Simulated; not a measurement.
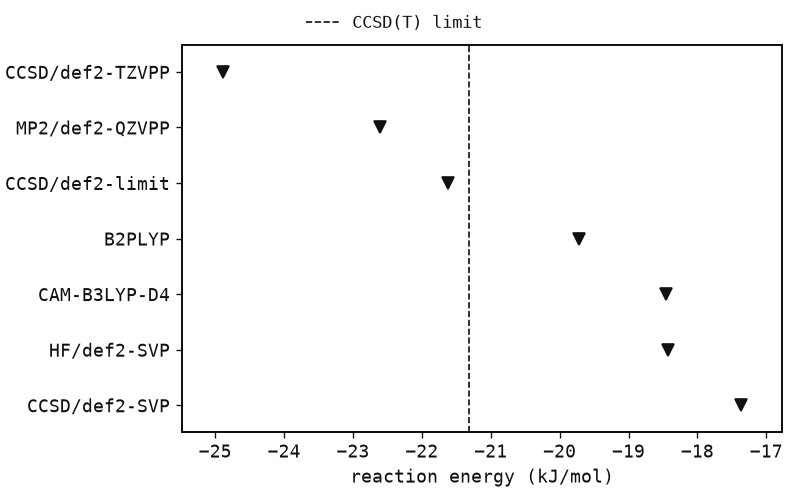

Electronic reaction energy of C₂H₆S₂ (CSSC) + SiAsNH₆ ([SiH3]N[AsH2]) → CH₈AsNSi (C[AsH]N[SiH3]) + CH₄S₂ (CSS) (SMILES in brackets) at several levels (functionals in def2-TZVPP unless a basis is named), isolated molecules at PBE0-D4 triple-zeta geometries, minima by their frequencies, no zero-point or thermal terms. The line is frozen-core CCSD(T) at the basis limit (MP2 extrapolated from triple and quadruple zeta, plus CCSD(T) less MP2 in a smaller set). B2PLYP holds a correlation term that converges slowly with the basis, so part of the distance to the limit is basis error. No dispersion term is added to B2PLYP. The distance of CCSD/def2-TZVPP, MP2/def2-QZVPP, HF/def2-SVP and CCSD/def2-SVP to the limit includes basis error.

Question: What range do the values span, the line included?

Answer: From −24.9 kJ/mol (CCSD/def2-TZVPP) to −17.4 kJ/mol (CCSD/def2-SVP).

Question: What do zero-point energy and temperature add?

Answer: Zero-point change 1.0 kJ/mol; at 298.15 K and 1 bar the CCSD(T) limit plus thermal terms gives an enthalpy of reaction of −21.1 and a free energy of −20.6 kJ/mol (harmonic PBE0-D4 modes, ideal gas).

Note: no scalar relativity up to krypton; outer-core shells are correlated without core-valence functions, which makes the correlated values less sure; one conformer of each flexible molecule.
